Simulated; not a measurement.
# Stretching the linear Pb chain

Wanted: energy, moment and open channels of the linear Pb chain from 12 % compression to 30 % stretch.

Method: DFT PBE, plane waves, PAW; relaxation of a chain's period, in the first sound run; inputs show where later runs differ.

**1. Set-up**

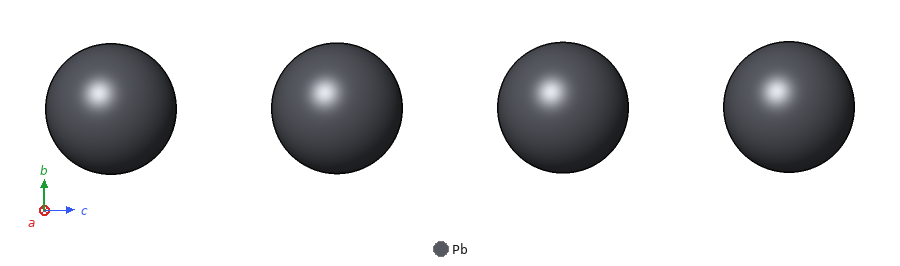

The cell as given, from the side, with the c axis across the page (lead dark grey). 1×1×3 cells are drawn. Some periodic images of atoms are drawn too.

The cell holds 1 atom: 1 Pb. Cell: a = 7.500 Å, b = 7.500 Å, c = 2.716 Å, α = 90.0°, β = 90.0°, γ = 90.0°. Vacuum lies along a and b. The structure's axis is c.

**2. Relaxing the period**

Band widths follow the bond lengths, so the chain is relaxed first. The atoms and the third cell vector are free; the box across stays fixed as vacuum. Moments are seeded so that a magnetic state can form if it lies lower. A Fermi-Dirac smearing is set since the result may be a metal. The pressure printed is a third of the stress's trace over the whole box, vacuum included; only the stress along the axis is relaxed.

The input, input.yaml:

```yaml
crystal:
  lattice:
    - [7.5, 0.0, 0.0]
    - [0.0, 7.5, 0.0]
    - [0.0, 0.0, 2.7156]
  atoms:
    - { symbol: Pb, position: [0.5, 0.5, 0.0], spin: 0.5 }
magnetization:
  spin_polarized: true
kpoints:
  mp_grid: { grid: [1, 1, 30] }
scf:
  occupations: { method: fermi_dirac, width: 0.05 }
hamiltonian:
  xc: pbe
relax:
  cell: { fix: [a, b, alpha, beta, gamma] }
  max_steps: 60
```

Started as:

```sh
> dft run input.yaml --threads 4 --pin off --max-ram 8192MiB --backend cpu --events-out ev --progress --plain --runs-dir out
```

Numbers of over 12 decimals in the logs are rounded to 6 here.

The program printed:

```text
Engine: dft, aarch64-unknown-linux-gnu
Pseudopotentials: kind: paw
Pseudopotential: Pb, paw, valence charge 14, recommended cutoff 420 eV (normal), Pb.paw
Functional definition: PBE
  parameter kappa = 0.804
  parameter beta = 0.066725
  exchange = pbe_x(kappa = kappa, mu = beta*pi^2/3)
  correlation = pbe_c(beta = beta)
Crystal: 1 atoms, lattice volume = 152.752 Å³
Basis set: ecut = 420 eV, 3033 PW (Γ), exchange–correlation on 108×108×40 points (8 copies of the dense FFT grid, shifted against one another)
Bands: 12, of which v1, the nominal top of the filled ones, is band 7 counted from 1 (6 counted from 0)
Symmetry: 16 space group operations
Space group: P4/mmm (ITA 123), of the structure as read, at distance tolerance 5.3e-5 Å
Magnetic group: BNS 123.339 (UNI 999), of the structure as read, at distance tolerance 5.3e-5 Å
k-points: 16 of 30
Non-local potential: Pb, projectors of the file, l = 0: 2, l = 1: 2, l = 2: 2, l = 3: 2
PAW form: soft (Blöchl's): semilocal exchange-correlation on the pseudo side does not see the compensation charge
PAW one-centre angular grid: Pb, 590 points (default); XC on 64 Gauss nodes
Initial density: superposition of atomic densities (neutral atoms: chi_scale 0, normalization atom)
Starting moments: Σ|m| = 0.5 μB on 1 of 1 site
Initial wavefunctions: pseudopotential atomic-orbital guess
Functional: x = pbe(κ = 0.804, μ = 0.219515), c = pbe(β = 0.066725)
iter 1 solved again at ethr=9.64e-4 eV; its pass at ethr=3.10e-3 eV (dr2=1.35e-1 eV) is discarded
SCF iter   1: F=—  HF=-11905.022315 eV  |F-HF|=—  |Δ(HF+E_count)|=         —  Δρ=9.67e-3 (↑9.67e-3 ↓8.80e-3)  dr2=1.36e-1  dr2_m=1.03e-1  M=0.059 μB ∫|m|=0.059 μB  β_m=0.30  ethr=9.64e-4  ⟨swp⟩=1.2  Hψ=3400  notcnv=0
preconditioner: auto → none  [insulator: Δε(μ)=0.178 eV  Ē_g=7.135 eV  σ=0.050 eV  W_gap=0.51  n_scr=12 (ndim 8)  ℏωp=5.0 eV  f_vac=0.596  D(μ)=0.93/eV (n_scr^D=4)  ε∞_Penn≈1.5]
SCF iter   2: F=—  HF=-11905.000939 eV  |F-HF|=—  |Δ(HF+E_count)|=   2.14e-2  Δρ=6.67e-3 (↑6.67e-3 ↓6.22e-3)  dr2=4.97e-2  dr2_m=5.17e-2  M=0.048 μB ∫|m|=0.048 μB  β_m=0.30  ethr=9.64e-4  ⟨swp⟩=2.2  Hψ=472  notcnv=0
SCF iter   3: F=—  HF=-11904.990060 eV  |F-HF|=—  |Δ(HF+E_count)|=   1.09e-2  Δρ=4.46e-3 (↑4.20e-3 ↓4.46e-3)  dr2=8.03e-4  dr2_m=2.60e-2  M=0.040 μB ∫|m|=0.040 μB  β_m=0.30  ethr=3.55e-4  ⟨swp⟩=3.2  Hψ=786  notcnv=0
SCF iter   4: F=—  HF=-11904.993681 eV  |F-HF|=—  |Δ(HF+E_count)|=   3.62e-3  Δρ=3.12e-3 (↑3.00e-3 ↓3.12e-3)  dr2=1.67e-4  dr2_m=1.30e-2  M=0.033 μB ∫|m|=0.033 μB  β_m=0.30  ethr=5.73e-6  ⟨swp⟩=1.6  Hψ=449  notcnv=0
SCF iter   5: F=—  HF=-11904.995570 eV  |F-HF|=—  |Δ(HF+E_count)|=   1.89e-3  Δρ=2.18e-3 (↑2.15e-3 ↓2.18e-3)  dr2=1.59e-6  dr2_m=6.56e-3  M=0.027 μB ∫|m|=0.027 μB  β_m=0.30  ethr=1.20e-6  ⟨swp⟩=2.3  Hψ=564  notcnv=0
SCF iter   6: F=—  HF=-11904.996504 eV  |F-HF|=—  |Δ(HF+E_count)|=   9.34e-4  Δρ=1.54e-3 (↑1.54e-3 ↓1.54e-3)  dr2=5.79e-8  dr2_m=3.31e-3  M=0.022 μB ∫|m|=0.023 μB  β_m=0.30  ethr=1.13e-8  ⟨swp⟩=2.6  Hψ=652  notcnv=0
SCF iter   7: F=—  HF=-11904.996996 eV  |F-HF|=—  |Δ(HF+E_count)|=   4.92e-4  Δρ=1.09e-3 (↑1.09e-3 ↓1.09e-3)  dr2=2.23e-8  dr2_m=1.67e-3  M=0.019 μB ∫|m|=0.019 μB  β_m=0.30  ethr=4.13e-10  ⟨swp⟩=3.7  Hψ=828  notcnv=0
Mixer restart at iter 7: flushing history
spin-set hold released at iteration 7 (site moments contracting): the magnetisation degrees of freedom join the quasi-Newton model from the next iteration; the mixer history was flushed
SCF iter   8: F=—  HF=-11904.997259 eV  |F-HF|=—  |Δ(HF+E_count)|=   2.63e-4  Δρ=7.78e-4 (↑7.78e-4 ↓7.78e-4)  dr2=1.19e-8  dr2_m=8.47e-4  M=0.015 μB ∫|m|=0.015 μB  β_m=0.65  ethr=1.59e-10  ⟨swp⟩=3.2  Hψ=740  notcnv=0
SCF iter   9: F=—  HF=-11904.997586 eV  |F-HF|=—  |Δ(HF+E_count)|=   3.27e-4  Δρ=4.04e-5 (↑4.04e-5 ↓4.04e-5)  dr2=2.11e-10  dr2_m=2.28e-6  M=0.005 μB ∫|m|=0.005 μB  β_m=0.82  ethr=8.48e-11  ⟨swp⟩=3.9  Hψ=916  notcnv=0
SCF iter  10: F=—  HF=-11904.997594 eV  |F-HF|=—  |Δ(HF+E_count)|=   7.80e-6  Δρ=2.15e-5 (↑2.15e-5 ↓2.15e-5)  dr2=5.59e-11  dr2_m=6.46e-7  M=0.003 μB ∫|m|=0.003 μB  β_m=0.91  ethr=1.50e-12  ⟨swp⟩=5.3  Hψ=1270  notcnv=0
SCF iter  11: F=—  HF=-11904.997598 eV  |F-HF|=—  |Δ(HF+E_count)|=   4.35e-6  Δρ=7.83e-7 (↑7.83e-7 ↓6.09e-7)  dr2=5.23e-10  dr2_m=5.77e-10  M=0.000 μB ∫|m|=0.000 μB  β_m=0.96  ethr=1.00e-12  ⟨swp⟩=5.3  Hψ=1286  notcnv=0
SCF iter  12: F=-11904.997598 eV  HF=-11904.997598 eV  |F-HF|=5.49e-10  |Δ(HF+E_count)|=   2.51e-9  Δρ=3.37e-7 (↑2.85e-7 ↓3.37e-7)  dr2=6.15e-10  dr2_m=1.11e-11  M=0.000 μB ∫|m|=0.000 μB  ethr=1.00e-12  ⟨swp⟩=3.4  Hψ=980  notcnv=0
WARN: the starting moments were not kept: the SCF closed with an absolute magnetisation of 8.0e-6 μB, where they sum to 0.5 μB in size (1 site). That is at most 0.1 of that sum. Measured as dr2_m measures the in/out step, that magnetisation stands 3.7e-12 eV from none, at or under the dr2_threshold of 1.0e-7 eV: it is no larger than a step whose dr2_m would equal this threshold. The system may hold no moment; this SC [...]
SCF 1 converged in 12 iterations: F = -11904.997598 eV  dr2 = 6.15e-10
  greatest PAW one-centre occupation: 0.979 electrons in one spin orbital (limit 2), on the Pb atom at site 0 (counted from 0), in its partial waves of l = 2
relax step   1: F+E_penalty+E_count = -11904.99759809 eV  Δ(F+E_penalty+E_count) = +0.000e0 eV  max|allowed force component| = 0.000e0 eV/Å  Δτ_max = 0.0000 Å  P = +1.337 GPa  Ω = 152.752 Å³  fix = [a, b, alpha, beta, gamma]  reactions: a +0.290, b +0.290 GPa  (12 SCF iters, dr2 threshold 1.00e-7 eV, accepted)
Crystal: 1 atoms, lattice volume = 160.199 Å³
Basis set: ecut = 420 eV, 3145 PW (Γ), exchange–correlation on 108×108×40 points (8 copies of the dense FFT grid, shifted against one another)
Initial density: handed on by an earlier stage of this run
Starting moments: Σ|m| = 0.5 μB on 1 of 1 site; this step starts from the density that it was given
Initial wavefunctions: those handed on with the density
iter 1 solved again at ethr=1.75e-5 eV; its pass at ethr=3.10e-3 eV (dr2=2.45e-3 eV) is discarded
SCF iter   1: F=—  HF=-11905.079593 eV  |F-HF|=—  |Δ(HF+E_count)|=         —  Δρ=6.10e-4 (↑6.10e-4 ↓5.77e-4)  dr2=2.60e-3  dr2_m=1.39e-4  M=-0.008 μB ∫|m|=0.008 μB  β_m=0.30  ethr=1.75e-5  ⟨swp⟩=1.8  Hψ=3478  notcnv=0
preconditioner: auto → none  [insulator: Δε(μ)=0.215 eV  Ē_g=17.741 eV  σ=0.050 eV  W_gap=0.67  n_scr=12 (ndim 8)  ℏωp=11.0 eV  f_vac=0.623  D(μ)=1.34/eV (n_scr^D=8)  ε∞_Penn≈1.4]
[...]
iter 5 did not close the SCF: its close was put off for a magnetic moment that had not settled (scf_convergence_deferred on its scf_iter line)
SCF iter   5: F=-11905.084600 eV  HF=-11905.084600 eV  |F-HF|=4.90e-8  |Δ(HF+E_count)|=   1.58e-7  Δρ=4.30e-6 (↑3.72e-6 ↓4.30e-6)  dr2=9.86e-8  dr2_m=7.11e-9  M=-0.000 μB ∫|m|=0.000 μB  β_m=0.79  ethr=7.14e-10  ⟨swp⟩=4.3  Hψ=1209  notcnv=0
iter 6 did not close the SCF: its close was put off for a magnetic moment that had not settled (scf_convergence_deferred on its scf_iter line)
SCF iter   6: F=-11905.084600 eV  HF=-11905.084600 eV  |F-HF|=4.17e-9  |Δ(HF+E_count)|=   1.94e-9  Δρ=1.64e-6 (↑1.17e-6 ↓1.64e-6)  dr2=4.89e-9  dr2_m=2.42e-9  M=-0.000 μB ∫|m|=0.000 μB  β_m=0.89  ethr=7.05e-10  ⟨swp⟩=2.0  Hψ=1293  notcnv=0
iter 7 did not close the SCF: its close was put off for a magnetic moment that had not settled (scf_convergence_deferred on its scf_iter line)
SCF iter   7: F=-11905.084600 eV  HF=-11905.084600 eV  |F-HF|=7.89e-10  |Δ(HF+E_count)|=   1.09e-8  Δρ=5.19e-7 (↑5.19e-7 ↓5.11e-7)  dr2=1.33e-10  dr2_m=3.65e-10  M=-0.000 μB ∫|m|=0.000 μB  β_m=0.95  ethr=3.50e-11  ⟨swp⟩=1.8  Hψ=1140  notcnv=0
SCF iter   8: F=-11905.084600 eV  HF=-11905.084600 eV  |F-HF|=1.64e-11  |Δ(HF+E_count)|=   1.85e-9  Δρ=7.19e-8 (↑6.05e-8 ↓7.19e-8)  dr2=2.39e-12  dr2_m=6.01e-12  M=-0.000 μB ∫|m|=0.000 μB  ethr=1.00e-12  ⟨swp⟩=1.0  Hψ=1171  notcnv=0
the starting moments were not kept: the SCF closed with an absolute magnetisation of 9.3e-6 μB, where they sum to 0.5 μB in size (1 site). That is at most 0.1 of that sum. Measured as dr2_m measures the in/out step, that magnetisation stands 8.3e-12 eV from none, at or under the dr2_threshold of 1.0e-7 eV: it is no larger than a step whose dr2_m would equal this threshold.
SCF 3 converged in 8 iterations: F = -11905.084600 eV  dr2 = 2.39e-12
relax step   3: F+E_penalty+E_count = -11905.08460008 eV  Δ(F+E_penalty+E_count) = -5.375e-3 eV  max|allowed force component| = 0.000e0 eV/Å  Δτ_max = 0.0000 Å  P = +0.311 GPa  Ω = 161.922 Å³  energy of the carried Pulay correction = -2.682e-4 eV  fix = [a, b, alpha, beta, gamma]  reactions: a +0.283, b +0.283 GPa  (8 SCF iters, dr2 threshold 1.00e-7 eV, accepted)
[...]
relax step   4: F+E_penalty+E_count = -11905.08720929 eV  Δ(F+E_penalty+E_count) = -2.609e-3 eV  max|allowed force component| = 0.000e0 eV/Å  Δτ_max = 0.0000 Å  P = +0.186 GPa  Ω = 164.197 Å³  energy of the carried Pulay correction = -3.313e-4 eV  fix = [a, b, alpha, beta, gamma]  reactions: a +0.277, b +0.277 GPa  (8 SCF iters, dr2 threshold 1.00e-7 eV, accepted)
Initial wavefunctions: pseudopotential atomic-orbital guess (no wavefunctions were taken with the density)
iter 1 solved again at ethr=4.55e-7 eV; its pass at ethr=3.10e-3 eV (dr2=6.36e-5 eV) is discarded
SCF iter   1: F=—  HF=-11905.087482 eV  |F-HF|=—  |Δ(HF+E_count)|=         —  Δρ=2.06e-5 (↑2.06e-5 ↓2.06e-5)  dr2=5.03e-7  dr2_m=1.70e-12  M=-0.000 μB ∫|m|=0.000 μB  β_m=0.30  ethr=4.55e-7  ⟨swp⟩=3.1  Hψ=3816  notcnv=0
preconditioner: auto → none  [insulator: Δε(μ)=0.245 eV  Ē_g=17.510 eV  σ=0.050 eV  W_gap=0.78  n_scr=12 (ndim 8)  ℏωp=10.8 eV  f_vac=0.620  D(μ)=1.39/eV (n_scr^D=8)  ε∞_Penn≈1.4]
SCF iter   2: F=—  HF=-11905.087483 eV  |F-HF|=—  |Δ(HF+E_count)|=   1.01e-6  Δρ=1.38e-5 (↑1.38e-5 ↓1.38e-5)  dr2=1.95e-7  dr2_m=1.23e-12  M=-0.000 μB ∫|m|=0.000 μB  β_m=0.53  ethr=3.59e-9  ⟨swp⟩=2.6  Hψ=627  notcnv=0
SCF iter   3: F=—  HF=-11905.087487 eV  |F-HF|=—  |Δ(HF+E_count)|=   4.42e-6  Δρ=2.44e-6 (↑2.44e-6 ↓2.44e-6)  dr2=5.77e-9  dr2_m=3.12e-13  M=-0.000 μB ∫|m|=0.000 μB  β_m=0.56  ethr=1.40e-9  ⟨swp⟩=3.0  Hψ=622  notcnv=0
SCF iter   4: F=—  HF=-11905.087488 eV  |F-HF|=—  |Δ(HF+E_count)|=   8.81e-7  Δρ=2.98e-7 (↑2.94e-7 ↓2.98e-7)  dr2=1.69e-10  dr2_m=1.12e-13  M=-0.000 μB ∫|m|=0.000 μB  β_m=0.63  ethr=4.12e-11  ⟨swp⟩=3.0  Hψ=674  notcnv=0
SCF iter   5: F=—  HF=-11905.087495 eV  |F-HF|=—  |Δ(HF+E_count)|=   7.25e-6  Δρ=6.24e-8 (↑6.10e-8 ↓6.24e-8)  dr2=1.75e-11  dr2_m=4.28e-14  M=-0.000 μB ∫|m|=0.000 μB  β_m=0.66  ethr=1.21e-12  ⟨swp⟩=3.8  Hψ=740  notcnv=0
SCF iter   6: F=-11905.087495 eV  HF=-11905.087495 eV  |F-HF|=4.91e-11  |Δ(HF+E_count)|=  5.20e-10  Δρ=1.71e-8 (↑1.66e-8 ↓1.71e-8)  dr2=1.53e-12  dr2_m=1.77e-14  M=-0.000 μB ∫|m|=0.000 μB  ethr=1.00e-12  ⟨swp⟩=5.3  Hψ=1298  notcnv=0
the starting moments were not kept: the SCF closed with an absolute magnetisation of 5.6e-7 μB, where they sum to 0.5 μB in size (1 site). That is at most 0.1 of that sum. Measured as dr2_m measures the in/out step, that magnetisation stands 1.8e-14 eV from none, at or under the dr2_threshold of 1.0e-11 eV: it is no larger than a step whose dr2_m would equal this threshold.
SCF 5 converged in 6 iterations: F = -11905.087495 eV  dr2 = 1.53e-12
relax step   5: F+E_penalty+E_count = -11905.08749513 eV  Δ(F+E_penalty+E_count) = -2.858e-4 eV  max|allowed force component| = 0.000e0 eV/Å  Δτ_max = 0.0000 Å  P = +0.186 GPa  Ω = 164.197 Å³  fix = [a, b, alpha, beta, gamma]  reactions: a +0.277, b +0.277 GPa  stress off target by 2.90e-3 GPa on what of the cell is left free  SCF on the basis re-selected at this cell (its energy is not comparable with the rows above)  (6 SCF iters)
basis re-selected at this cell: Δ(F+E_penalty+E_count) = -2.858e-4 eV, ΔP = +0.000 GPa vs the last step (what re-selecting the basis moved, of the pressure what is left beyond the Pulay correction that the steps carried, after the strain that the cell walked since its last selection, with what the two solves' SCF thresholds leave and, on support functions, any second-order correction that the steps lacked; it is no measure of the basis error at this ecutwfc). This SCF's stress stands 2.90e-3 GPa from its target on what of the cell is left free (relax.cell.stress_tol is 5.00e-2 GPa) and its largest allowed force component is 0.00e0 eV/Å (relax.f_tol is 1.00e-2 eV/Å): [rest of the remark cut]
SCF converged after 6 iterations
Magnetization: -0.0000 μB (7.0000 up, 7.0000 down)
Absolute magnetization: 0.0000 μB (∫|ρ↑−ρ↓|, with the PAW one-centre terms)
Spin contamination: 0.0000 ħ² per cell (⟨S²⟩ above its minimum at these occupations)
Per-site moments (μB) at R_I (Å): [(-1.641340242393935e-7, 1.204115)]
Free energy (F): -11905.087495 eV
Harris-Foulkes:  -11905.087495 eV  (|F-HF|=4.91e-11)
Internal energy: -11905.075672 eV  (E = F + TS)
E sigma→0 (E₀):  -11905.081584 eV
Entropy (-TS):   -0.011823 eV (-11.823 meV/atom)
Fermi energy:    -1.293028 eV
--- Per-component energies (eV) ---
  E_band       = -203.963844
  E_kinetic    = 288.437205
  E_local      = -2525.919901  (includes V_loc(G=0)·N_el)
  E_nonlocal   = 349.482322
  E_hartree    = 1074.962934
  E_xc         = -219.146753
  E_vxc        = -130.238161  (∫ρ·V_xc dr)
  E_paw        = -10406.067035  (= ΣΔE_a)
  E_vpaw       = -335.651219  (= ΣTr[D̂ρ^β])
  E_aug_tail   = 0.000048  (compensation charges beyond the density's cutoff)
  E_ewald      = -466.824492
  E_smearing   = -0.011823  (= −TS)
  E_closure    = -0.000000  (closes the sum)
  Σ components = -11905.087495   (vs F -11905.087495, Δ=0.00e0)
--- Forces (eV/Å), atoms counted from 1 ---
  atom   1  Pb    -0.00000000     0.00000000     0.00000000
  max |Σ_I F_I| component: 3.16e-29 eV/Å
--- Stress (GPa, compression-positive) ---
        0.277297      -0.000000       0.000000
       -0.000000       0.277297      -0.000000
        0.000000      -0.000000       0.002905
  P = ⅓ Tr σ = 0.1858 GPa (1.858 kbar)
--- Relaxed structure (4 steps of the walk, 4 accepted, 1 SCFs on fresh bases) ---
  F+E_penalty+E_count = -11905.08749513 eV   max|allowed force component| = 0.000e0 eV/Å   (the final SCF, on the basis selected at the relaxed cell)
  cell:  # Å, volume = 164.1975 Å³
    - [7.5, 0, 0]
    - [0, 7.5, 0]
    - [0, 0, 2.919066]
  atoms:
    - { symbol: Pb, position: [0.5, 0.5, 0.0] }
```

Run time: 9.1 s. Hardware: 4 threads of Arm Neoverse V2, shared host; peak memory 0.4 GiB; 26 s of CPU time.

Relaxation path:

```
step  energy less that of the first step (eV)  largest force component (eV/Å)  pressure (GPa)  volume (Å³)
   1                                   0.0000                          0.0000            1.34       152.75
   2                                  -0.0816                          0.0000            0.41       160.20
   3                                  -0.0870                          0.0000            0.31       161.92
   4                                  -0.0896                          0.0000            0.19       164.20
  5*                                  -0.0899                          0.0000            0.19       164.20
```

Relaxation steps marked * repeat the geometry before them on a plane-wave basis chosen anew for their cell, so energy and pressure can jump there.

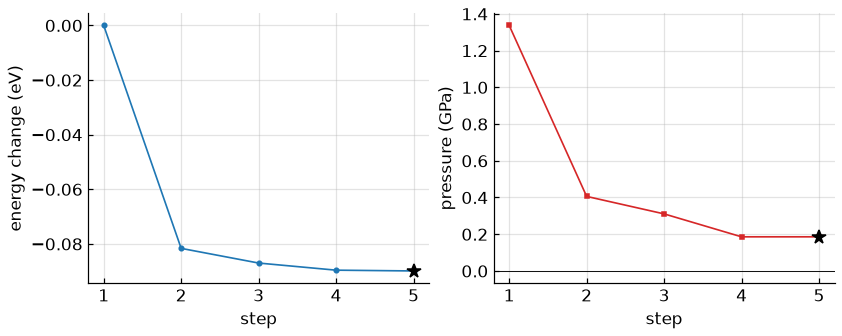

Energy and pressure along the relaxation. Stars mark steps on a basis chosen anew.

```
cell as run  before  after  change
      c (Å)   2.716  2.919  +7.5 %
```

The relaxed structure:

```xyz
1
Lattice="7.5000 0.0000 0.0000 0.0000 7.5000 0.0000 0.0000 0.0000 2.9191" Properties=species:S:1:pos:R:3
Pb    3.7500    3.7500    0.0000
```

This step gave:

- energy at zero smearing: -11905.0816 eV
- cell length along the wire: 2.919 Å

The cell's length comes to 2.919 Å with no moment.

[end of part 1 of 3]

[Logs are printed without paths, hosts, clocks, repeated set-up lines and the standing remarks that a program may print on its own settings, such as how far it seeks lower states.]

[Hosts, paths, dates, database ids (printed as entryN), source tags and the programs' standing remarks are cut or masked in the printed files.]
